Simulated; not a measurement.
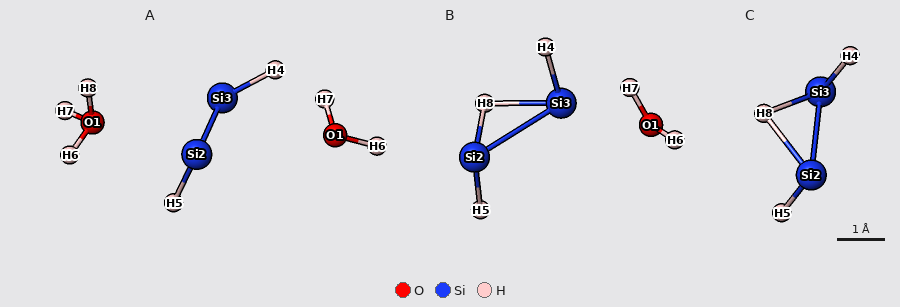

3 geometries from one relaxation of Si$_{2}$H$_{5}$O (charge −1), in shuffled order. A ball-and-stick model, seen from a free direction.

Computed with RKS PBE-D4/def2-SVPD. (force threshold 0.03 eV/Å; at most 250 steps)

### Order the frames from highest to lowest energy.

A, C, B. They are steps 0, 16, 47, at +8.379 eV, +0.605 eV relative to the last. The energy falls by 8.379 eV in 42 accepted moves (47 points after the start). The largest force component goes from 14 to 0.028 eV/Å. The line search rejected the trial steps at points 22, 28, 32, 35, 46 of the run, counted from 0. H8 moves most after the best rigid fit: 3.24 Å. Largest moves by element: H 3.24 Å, O 1.58 Å, Si 0.87 Å. Near-neighbour distances that change, for instance: O1–H8 0.970 → 4.321 Å, Si3–H8 3.615 → 1.734 Å, Si2–H8 2.941 → 1.718 Å, O1–Si2 2.395 → 3.418 Å. New bonds form, among them: Si2–H8 (2.94 → 1.72 Å), Si3–H8 (3.61 → 1.73 Å). Bonds break, among them: O1–H8 (0.97 → 4.32 Å). Among the angles between lasting bonds that change: Si2–Si3–H4 107.1° → 91.8°, Si3–Si2–H5 99.0° → 95.1°. Among other motions, groups turn about Si2–Si3 by about 45°.

Limits of the set-up: the start holds two separate molecules, 2.4 Å apart at their closest, whose relative position is a soft coordinate.

Time and hardware: a run of the calculation behind this (8 atoms in its input) took 2 min (wall time) on 2 threads of Intel Xeon Platinum 8259CL. The command was `dft run in.yaml --threads 2 --pin off --events-out ev --progress --plain --max-ram 4352MiB`. The host was shared, so the time is rough. The program was a development build.
